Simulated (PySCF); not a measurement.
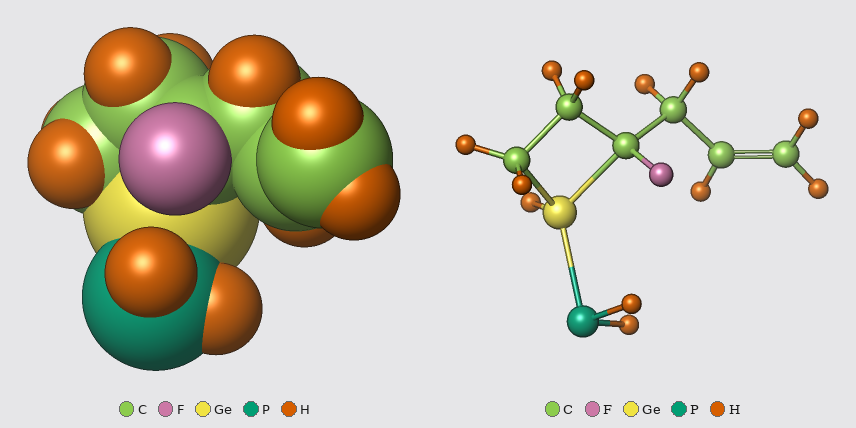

Two views of one molecule.

The computed structure is the end point of a PBE0-D3(BJ)/def2-SVP optimisation. No frequency run is at hand to confirm it as a minimum.

Description:

It has 21 atoms: 6 carbon, 12 hydrogen, 1 fluorine, 1 germanium and 1 phosphorus (C6H12FGeP). SMILES: `C=CC[C@@]1(F)C[CH2][Ge@@H]1[PH2]`. Among its groups: alkene, C–F bond. The point group is C1. Coordination, clear cases only: 2 C trigonal planar; 2 C tetrahedral; 1 P trigonal pyramidal.

Cost: the PBE0-D3(BJ)/def2-SVP geometry optimisation behind this (21 atoms in its input) took 15 min of wall time on one thread (processor not recorded).
